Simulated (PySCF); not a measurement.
# TMS (C₄H₁₂Si): NMR shifts at several levels of theory, part 2 of 2

PySCF 2.14.0. Atoms count from 0. The steps go on from the part before.

## (8) Nuclear shieldings: wB97X/6-31G

The job: settings as JSON, then the geometry in Å.

```
{"job": {"kind": "nmr", "xc": "wB97X", "basis": "6-31G", "pop": false}, "charge": 0, "multiplicity": 1}
C     -0.406572    -1.213421    -1.419378
Si    -0.001168    -0.000673    -0.001754
C      0.008130     1.785545    -0.675355
C     -1.319794    -0.154927     1.370252
C      1.716091    -0.415535     0.721562
H     -1.379676    -1.003559    -1.853159
H     -0.418731    -2.241638    -1.070248
H      0.327027    -1.147965    -2.217335
H      0.242457     2.501867     0.106393
H     -0.958122     2.057909    -1.089187
H      0.746490     1.907664    -1.462097
H     -2.312057     0.075313     0.994143
H     -1.350945    -1.160472     1.779082
H     -1.116988     0.525824     2.191677
H      1.746276    -1.426357     1.117085
H      2.493128    -0.336762    -0.032799
H      1.977455     0.259220     1.531210
```

Method: GIAO wB97X/6-31G NMR shielding, non-relativistic, gas phase.

Output:

```text
coarse grid: 13408 points
cycle   1  E = -449.0763309983  dE =  2.386e-01  |g| = 3.224e-01  |ddm| = 3.235e+00
cycle   2  E = -449.0968122285  dE = -2.048e-02  |g| = 1.799e-01  |ddm| = 4.407e-01
cycle   3  E = -449.1053309340  dE = -8.519e-03  |g| = 2.020e-02  |ddm| = 1.537e-01
cycle   4  E = -449.1054920886  dE = -1.612e-04  |g| = 1.521e-03  |ddm| = 4.031e-02
cycle   5  E = -449.1054935005  dE = -1.412e-06  |g| = 3.608e-04  |ddm| = 4.798e-03
final grid: 121224 points
cycle   6  E = -449.0548825874  dE = -6.311e-05  |g| = 3.793e-03  |ddm| = 2.438e-02
cycle   7  E = -449.0548860149  dE = -3.427e-06  |g| = 2.315e-03  |ddm| = 5.388e-03
cycle   8  E = -449.0548873716  dE = -1.357e-06  |g| = 2.689e-04  |ddm| = 1.847e-03
cycle   9  E = -449.0548874076  dE = -3.595e-08  |g| = 2.626e-05  |ddm| = 6.096e-04
cycle  10  E = -449.0548874079  dE = -3.018e-10  |g| = 1.450e-05  |ddm| = 7.986e-05
converged SCF energy = -449.0548874079

GIAO shielding tensors (ppm)
atom      isotropic    diamagn.    paramagn.     s11        s22        s33       span
  0 C      204.385     253.043     -48.659    201.943    202.009    209.202      7.259
  1 Si     453.708     879.439    -425.731    453.468    453.690    453.965      0.497
  2 C      204.342     253.048     -48.706    201.876    201.960    209.190      7.314
  3 C      204.343     253.027     -48.684    201.892    201.940    209.196      7.303
  4 C      204.339     253.036     -48.697    201.862    201.959    209.197      7.335
  5 H       33.201      31.544       1.657     28.339     30.520     40.744     12.404
  6 H       33.198      31.539       1.659     28.335     30.512     40.748     12.413
  7 H       33.202      31.549       1.653     28.342     30.524     40.740     12.397
  8 H       33.204      31.559       1.645     28.343     30.525     40.744     12.401
  9 H       33.203      31.554       1.649     28.347     30.517     40.745     12.398
 10 H       33.204      31.557       1.648     28.345     30.522     40.746     12.400
 11 H       33.206      31.552       1.654     28.345     30.517     40.754     12.409
 12 H       33.200      31.547       1.653     28.342     30.513     40.747     12.405
 13 H       33.201      31.556       1.645     28.345     30.526     40.732     12.388
 14 H       33.202      31.554       1.648     28.348     30.514     40.746     12.398
 15 H       33.204      31.554       1.650     28.343     30.519     40.751     12.408
 16 H       33.205      31.562       1.643     28.346     30.528     40.741     12.395
```

It took 5.6 s on 1 thread, shared host.

In short: δ C0 0.0, Si1 0.0, H5 0.00 ppm (means over like atoms).

## (9) Shielding tensors: X3LYP/6-31G

The job, as its differences from that of step 8:

```diff
@@ -1,2 +1,2 @@
-{"job": {"kind": "nmr", "xc": "wB97X", "basis": "6-31G", "pop": false}, "charge": 0, "multiplicity": 1}
+{"job": {"kind": "nmr", "xc": "X3LYP", "basis": "6-31G", "pop": false}, "charge": 0, "multiplicity": 1}
 C     -0.406572    -1.213421    -1.419378
```

Method: GIAO X3LYP/6-31G NMR shielding, non-relativistic, gas phase.

Output:

```text
coarse grid: 13408 points
cycle   1  E = -448.9313255145  dE =  7.631e-02  |g| = 6.365e-01  |ddm| = 3.310e+00
cycle   2  E = -448.9012229778  dE =  3.010e-02  |g| = 7.047e-01  |ddm| = 1.224e+00
cycle   3  E = -449.0388887066  dE = -1.377e-01  |g| = 9.465e-03  |ddm| = 6.549e-01
cycle   4  E = -449.0389146093  dE = -2.590e-05  |g| = 3.222e-03  |ddm| = 2.007e-02
cycle   5  E = -449.0389186700  dE = -4.061e-06  |g| = 2.253e-04  |ddm| = 6.476e-03
final grid: 121224 points
cycle   6  E = -448.9888699028  dE = -7.526e-06  |g| = 6.044e-03  |ddm| = 1.519e-02
cycle   7  E = -448.9888670791  dE =  2.824e-06  |g| = 6.931e-03  |ddm| = 1.243e-02
cycle   8  E = -448.9888799092  dE = -1.283e-05  |g| = 1.664e-04  |ddm| = 6.189e-03
cycle   9  E = -448.9888799198  dE = -1.061e-08  |g| = 2.883e-05  |ddm| = 3.453e-04
cycle  10  E = -448.9888799201  dE = -3.083e-10  |g| = 4.689e-06  |ddm| = 5.664e-05
converged SCF energy = -448.9888799201

GIAO shielding tensors (ppm)
atom      isotropic    diamagn.    paramagn.     s11        s22        s33       span
  0 C      197.152     251.473     -54.322    194.290    194.365    202.799      8.509
  1 Si     436.994     879.276    -442.282    436.743    436.977    437.263      0.520
  2 C      197.115     251.480     -54.365    194.233    194.315    202.798      8.566
  3 C      197.116     251.458     -54.341    194.255    194.290    202.804      8.549
  4 C      197.113     251.466     -54.352    194.217    194.320    202.804      8.587
  5 H       33.144      31.440       1.704     28.577     30.571     40.284     11.707
  6 H       33.142      31.436       1.705     28.573     30.564     40.288     11.714
  7 H       33.145      31.444       1.701     28.580     30.575     40.280     11.700
  8 H       33.147      31.454       1.693     28.580     30.576     40.284     11.704
  9 H       33.146      31.450       1.696     28.585     30.568     40.285     11.700
 10 H       33.148      31.452       1.696     28.583     30.574     40.286     11.703
 11 H       33.148      31.447       1.702     28.583     30.569     40.294     11.711
 12 H       33.144      31.443       1.701     28.580     30.564     40.288     11.708
 13 H       33.144      31.451       1.693     28.582     30.577     40.273     11.691
 14 H       33.146      31.450       1.696     28.586     30.566     40.286     11.701
 15 H       33.148      31.449       1.698     28.581     30.570     40.291     11.710
 16 H       33.148      31.456       1.692     28.584     30.579     40.282     11.699
```

Run time: 4.5 s. Hardware: 1 thread, shared host.

This run: δ C0 0.0, Si1 0.0, H5 0.00 ppm (means over like atoms).

## (10) Nuclear shieldings: PW91/6-31G

The job, as its differences from that of step 9:

```diff
@@ -1,2 +1,2 @@
-{"job": {"kind": "nmr", "xc": "X3LYP", "basis": "6-31G", "pop": false}, "charge": 0, "multiplicity": 1}
+{"job": {"kind": "nmr", "xc": "PW91", "basis": "6-31G", "pop": false}, "charge": 0, "multiplicity": 1}
 C     -0.406572    -1.213421    -1.419378
```

Level: GIAO PW91/6-31G NMR shielding, non-relativistic, gas phase.

Output:

```text
coarse grid: 13408 points
cycle   1  E = -448.8832827221  dE =  3.296e-02  |g| = 8.307e-01  |ddm| = 3.379e+00
cycle   2  E = -448.6711951418  dE =  2.121e-01  |g| = 1.171e+00  |ddm| = 1.981e+00
cycle   3  E = -449.0698498415  dE = -3.987e-01  |g| = 2.243e-02  |ddm| = 1.236e+00
cycle   4  E = -449.0699847193  dE = -1.349e-04  |g| = 6.975e-03  |ddm| = 3.888e-02
cycle   5  E = -449.0700045428  dE = -1.982e-05  |g| = 5.702e-04  |ddm| = 1.354e-02
cycle   6  E = -449.0700046482  dE = -1.054e-07  |g| = 1.624e-04  |ddm| = 1.117e-03
final grid: 121224 points
cycle   7  E = -449.0005343584  dE = -2.672e-06  |g| = 1.146e-02  |ddm| = 2.332e-02
cycle   8  E = -449.0004922607  dE =  4.210e-05  |g| = 1.694e-02  |ddm| = 2.577e-02
cycle   9  E = -449.0005693496  dE = -7.709e-05  |g| = 1.877e-04  |ddm| = 1.544e-02
cycle  10  E = -449.0005693599  dE = -1.029e-08  |g| = 6.855e-05  |ddm| = 4.060e-04
cycle  11  E = -449.0005693616  dE = -1.726e-09  |g| = 1.706e-05  |ddm| = 1.226e-04
cycle  12  E = -449.0005693617  dE = -7.617e-11  |g| = 4.340e-06  |ddm| = 2.147e-05
converged SCF energy = -449.0005693617

GIAO shielding tensors (ppm)
atom      isotropic    diamagn.    paramagn.     s11        s22        s33       span
  0 C      196.510     251.575     -55.066    193.659    193.733    202.138      8.479
  1 Si     423.137     880.437    -457.300    422.874    423.121    423.417      0.543
  2 C      196.474     251.581     -55.108    193.601    193.682    202.137      8.536
  3 C      196.475     251.559     -55.084    193.623    193.659    202.143      8.521
  4 C      196.472     251.567     -55.095    193.584    193.689    202.144      8.559
  5 H       32.943      31.255       1.688     28.332     30.366     40.130     11.798
  6 H       32.940      31.251       1.689     28.328     30.359     40.134     11.805
  7 H       32.944      31.259       1.686     28.336     30.371     40.127     11.791
  8 H       32.946      31.268       1.678     28.335     30.371     40.131     11.795
  9 H       32.944      31.264       1.681     28.340     30.363     40.131     11.791
 10 H       32.946      31.266       1.680     28.338     30.369     40.132     11.794
 11 H       32.947      31.261       1.686     28.338     30.363     40.140     11.802
 12 H       32.943      31.258       1.685     28.335     30.359     40.134     11.799
 13 H       32.943      31.265       1.678     28.337     30.372     40.119     11.783
 14 H       32.945      31.264       1.680     28.341     30.361     40.132     11.792
 15 H       32.946      31.263       1.683     28.336     30.365     40.137     11.801
 16 H       32.947      31.270       1.677     28.339     30.374     40.129     11.790
```

Wall time 8.1 s (1 thread, shared host).

In short: δ C0 0.0, Si1 0.0, H5 0.00 ppm (means over like atoms).

## (11) NMR shieldings: HF/6-31G*

The job, as its differences from that of step 10:

```diff
@@ -1,2 +1,2 @@
-{"job": {"kind": "nmr", "xc": "PW91", "basis": "6-31G", "pop": false}, "charge": 0, "multiplicity": 1}
+{"job": {"kind": "nmr", "xc": "HF", "basis": "6-31G*", "pop": false}, "charge": 0, "multiplicity": 1}
 C     -0.406572    -1.213421    -1.419378
```

Method: GIAO HF/6-31G* NMR shielding, non-relativistic, gas phase.

Output:

```text
final grid: 121224 points
cycle   1  E = -447.3643836370  dE =  3.403e-01  |g| = 3.364e-01  |ddm| = 3.105e+00
cycle   2  E = -447.4077129338  dE = -4.333e-02  |g| = 8.336e-02  |ddm| = 4.005e-01
cycle   3  E = -447.4109833581  dE = -3.270e-03  |g| = 1.670e-02  |ddm| = 1.546e-01
cycle   4  E = -447.4110787485  dE = -9.539e-05  |g| = 3.307e-03  |ddm| = 2.066e-02
cycle   5  E = -447.4110838744  dE = -5.126e-06  |g| = 4.756e-04  |ddm| = 7.166e-03
cycle   6  E = -447.4110840202  dE = -1.458e-07  |g| = 1.302e-04  |ddm| = 1.203e-03
cycle   7  E = -447.4110840291  dE = -8.836e-09  |g| = 2.606e-05  |ddm| = 2.290e-04
cycle   8  E = -447.4110840295  dE = -4.220e-10  |g| = 3.769e-06  |ddm| = 7.035e-05
converged SCF energy = -447.4110840295

GIAO shielding tensors (ppm)
atom      isotropic    diamagn.    paramagn.     s11        s22        s33       span
  0 C      201.952     251.805     -49.853    200.215    200.286    205.356      5.141
  1 Si     449.922     877.380    -427.458    449.677    449.889    450.201      0.524
  2 C      201.920     251.818     -49.898    200.162    200.249    205.348      5.186
  3 C      201.920     251.798     -49.878    200.179    200.224    205.357      5.178
  4 C      201.919     251.807     -49.888    200.151    200.250    205.357      5.206
  5 H       32.944      31.494       1.449     28.564     30.513     39.754     11.190
  6 H       32.941      31.490       1.451     28.558     30.505     39.758     11.200
  7 H       32.945      31.499       1.445     28.566     30.518     39.750     11.183
  8 H       32.947      31.512       1.435     28.568     30.520     39.752     11.184
  9 H       32.946      31.505       1.441     28.571     30.510     39.755     11.184
 10 H       32.948      31.509       1.439     28.572     30.517     39.756     11.184
 11 H       32.949      31.503       1.446     28.570     30.512     39.764     11.194
 12 H       32.944      31.499       1.445     28.566     30.507     39.757     11.191
 13 H       32.944      31.509       1.436     28.570     30.522     39.742     11.172
 14 H       32.946      31.506       1.440     28.572     30.509     39.756     11.185
 15 H       32.948      31.506       1.442     28.570     30.514     39.761     11.191
 16 H       32.948      31.515       1.434     28.572     30.524     39.750     11.178
```

It took 2.4 s on 1 thread, shared host.

This run: δ C0 0.0, Si1 0.0, H5 0.00 ppm (means over like atoms).

## (12) NMR shieldings: LDA/6-31G*

The job, as its differences from that of step 11:

```diff
@@ -1,2 +1,2 @@
-{"job": {"kind": "nmr", "xc": "HF", "basis": "6-31G*", "pop": false}, "charge": 0, "multiplicity": 1}
+{"job": {"kind": "nmr", "xc": "LDA", "basis": "6-31G*", "pop": false}, "charge": 0, "multiplicity": 1}
 C     -0.406572    -1.213421    -1.419378
```

Method: GIAO LDA/6-31G* NMR shielding, non-relativistic, gas phase.

Output:

```text
coarse grid: 13408 points
cycle   1  E = -446.2851713325  dE =  5.633e-03  |g| = 8.799e-01  |ddm| = 3.339e+00
cycle   2  E = -446.0352244910  dE =  2.499e-01  |g| = 1.269e+00  |ddm| = 2.090e+00
cycle   3  E = -446.4903334802  dE = -4.551e-01  |g| = 2.358e-02  |ddm| = 1.316e+00
cycle   4  E = -446.4905045238  dE = -1.710e-04  |g| = 5.978e-03  |ddm| = 4.591e-02
cycle   5  E = -446.4905161165  dE = -1.159e-05  |g| = 9.892e-04  |ddm| = 9.486e-03
cycle   6  E = -446.4905163853  dE = -2.688e-07  |g| = 2.140e-04  |ddm| = 1.254e-03
final grid: 121224 points
cycle   7  E = -446.4378054197  dE = -1.764e-05  |g| = 6.921e-03  |ddm| = 1.600e-02
cycle   8  E = -446.4377890831  dE =  1.634e-05  |g| = 1.049e-02  |ddm| = 1.549e-02
cycle   9  E = -446.4378179495  dE = -2.887e-05  |g| = 1.685e-04  |ddm| = 9.320e-03
cycle  10  E = -446.4378179568  dE = -7.329e-09  |g| = 6.782e-05  |ddm| = 3.037e-04
cycle  11  E = -446.4378179581  dE = -1.294e-09  |g| = 1.326e-05  |ddm| = 8.289e-05
cycle  12  E = -446.4378179581  dE = -3.968e-11  |g| = 4.852e-06  |ddm| = 1.720e-05
converged SCF energy = -446.4378179581

GIAO shielding tensors (ppm)
atom      isotropic    diamagn.    paramagn.     s11        s22        s33       span
  0 C      193.708     249.957     -56.249    190.387    190.470    200.266      9.879
  1 Si     401.507     882.998    -481.491    401.230    401.483    401.807      0.576
  2 C      193.666     249.964     -56.297    190.325    190.418    200.256      9.931
  3 C      193.671     249.944     -56.273    190.352    190.393    200.268      9.916
  4 C      193.667     249.951     -56.284    190.309    190.425    200.266      9.957
  5 H       31.887      30.266       1.621     27.582     29.484     38.594     11.012
  6 H       31.884      30.263       1.621     27.577     29.476     38.599     11.022
  7 H       31.889      30.270       1.619     27.586     29.489     38.591     11.004
  8 H       31.891      30.280       1.611     27.588     29.490     38.595     11.007
  9 H       31.889      30.275       1.614     27.590     29.481     38.595     11.004
 10 H       31.891      30.278       1.613     27.590     29.487     38.596     11.006
 11 H       31.892      30.272       1.619     27.588     29.482     38.605     11.017
 12 H       31.887      30.270       1.617     27.585     29.477     38.598     11.014
 13 H       31.888      30.277       1.611     27.590     29.492     38.583     10.993
 14 H       31.889      30.276       1.613     27.591     29.479     38.597     11.006
 15 H       31.891      30.275       1.616     27.587     29.484     38.601     11.014
 16 H       31.892      30.282       1.610     27.592     29.494     38.592     11.000
```

Wall time 7.2 s (1 thread, shared host).

Key values: δ C0 0.0, Si1 0.0, H5 0.00 ppm (means over like atoms).

## (13) NMR shieldings: PBE/6-31G*

The job, as its differences from that of step 12:

```diff
@@ -1,2 +1,2 @@
-{"job": {"kind": "nmr", "xc": "LDA", "basis": "6-31G*", "pop": false}, "charge": 0, "multiplicity": 1}
+{"job": {"kind": "nmr", "xc": "PBE", "basis": "6-31G*", "pop": false}, "charge": 0, "multiplicity": 1}
 C     -0.406572    -1.213421    -1.419378
```

With the program's defaults for keys left out, this is: GIAO PBE/6-31G* NMR shielding, non-relativistic, gas phase.

Output:

```text
coarse grid: 13408 points
cycle   1  E = -448.6415773437  dE = -1.272e-02  |g| = 8.396e-01  |ddm| = 3.335e+00
cycle   2  E = -448.4354515050  dE =  2.061e-01  |g| = 1.179e+00  |ddm| = 1.976e+00
cycle   3  E = -448.8298508980  dE = -3.944e-01  |g| = 2.175e-02  |ddm| = 1.224e+00
cycle   4  E = -448.8299633607  dE = -1.125e-04  |g| = 1.054e-02  |ddm| = 4.172e-02
cycle   5  E = -448.8299997064  dE = -3.635e-05  |g| = 5.716e-04  |ddm| = 1.517e-02
cycle   6  E = -448.8299997896  dE = -8.325e-08  |g| = 1.858e-04  |ddm| = 9.604e-04
final grid: 121224 points
cycle   7  E = -448.7610511177  dE = -4.236e-06  |g| = 1.544e-02  |ddm| = 2.519e-02
cycle   8  E = -448.7609779520  dE =  7.317e-05  |g| = 2.268e-02  |ddm| = 3.417e-02
cycle   9  E = -448.7611140399  dE = -1.361e-04  |g| = 1.643e-04  |ddm| = 2.032e-02
cycle  10  E = -448.7611140461  dE = -6.164e-09  |g| = 6.410e-05  |ddm| = 2.952e-04
cycle  11  E = -448.7611140472  dE = -1.132e-09  |g| = 1.821e-05  |ddm| = 8.580e-05
cycle  12  E = -448.7611140473  dE = -8.299e-11  |g| = 5.267e-06  |ddm| = 2.174e-05
converged SCF energy = -448.7611140473

GIAO shielding tensors (ppm)
atom      isotropic    diamagn.    paramagn.     s11        s22        s33       span
  0 C      192.349     250.445     -58.095    189.579    189.659    197.811      8.231
  1 Si     402.696     882.210    -479.514    402.429    402.673    402.987      0.558
  2 C      192.316     250.453     -58.137    189.527    189.614    197.807      8.280
  3 C      192.319     250.434     -58.115    189.552    189.586    197.817      8.265
  4 C      192.315     250.440     -58.125    189.510    189.621    197.815      8.304
  5 H       32.307      30.841       1.466     28.170     29.979     38.772     10.602
  6 H       32.304      30.837       1.467     28.165     29.971     38.777     10.612
  7 H       32.308      30.845       1.464     28.173     29.983     38.768     10.595
  8 H       32.311      30.856       1.455     28.175     29.985     38.772     10.598
  9 H       32.309      30.850       1.459     28.177     29.976     38.773     10.595
 10 H       32.311      30.853       1.458     28.177     29.982     38.774     10.597
 11 H       32.311      30.847       1.465     28.175     29.977     38.782     10.607
 12 H       32.307      30.845       1.462     28.172     29.973     38.776     10.604
 13 H       32.308      30.852       1.456     28.176     29.987     38.761     10.585
 14 H       32.309      30.851       1.458     28.178     29.974     38.775     10.597
 15 H       32.311      30.850       1.461     28.174     29.979     38.779     10.604
 16 H       32.312      30.858       1.454     28.178     29.989     38.770     10.591
```

It took 9.1 s on 1 thread, shared host.

In short: δ C0 0.0, Si1 0.0, H5 0.00 ppm (means over like atoms).

## (14) Comparing the runs: NMR shifts

Isotropic shieldings (ppm), means over like atoms, with basis size and wall time:

```csv
run,C0,H5,Si1,functions,time
wB97X-D/6-31G,202.4,33.17,448.1,73,5.7 s
LC-wPBE/6-31G,206.6,33.14,454.3,73,8.2 s
HSE06/6-31G,201.1,33.06,440.8,73,8.5 s
revPBE/6-31G,197.2,33.08,423.8,73,7.3 s
OLYP/6-31G,196.9,33.11,422.4,73,7.4 s
HCTH407/6-31G,196.6,33.04,421.7,73,7.4 s
wB97X/6-31G,204.4,33.20,453.7,73,5.6 s
X3LYP/6-31G,197.1,33.15,437.0,73,4.5 s
PW91/6-31G,196.5,32.94,423.1,73,8.1 s
HF/6-31G*,201.9,32.95,449.9,98,2.4 s
LDA/6-31G*,193.7,31.89,401.5,98,7.2 s
PBE/6-31G*,192.3,32.31,402.7,98,9.1 s
```

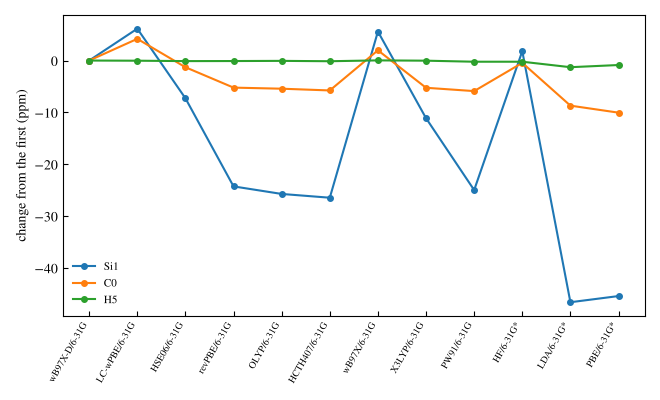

How the tabulated atoms move from run to run.

## (15) What came out

What follows sums up all 2 parts.

| quantity | value |
| --- | --- |
| shieldings of C, H, Si (wB97X-D/6-31G, a mean where the table joins atoms) | C0 202.4, H5 33.2, Si1 448.1 ppm |
| range of the shielding of Si1 | 401.5 to 454.3 ppm |

What this shows: Single values in the summary come from the first run of each kind that ended normally (wB97X-D/6-31G), which need not be the best level. In ppm, Si1 moves most: its shielding spreads over 52.8 ppm, from 401.5 (LDA/6-31G*) to 454.3 (LC-wPBE/6-31G).
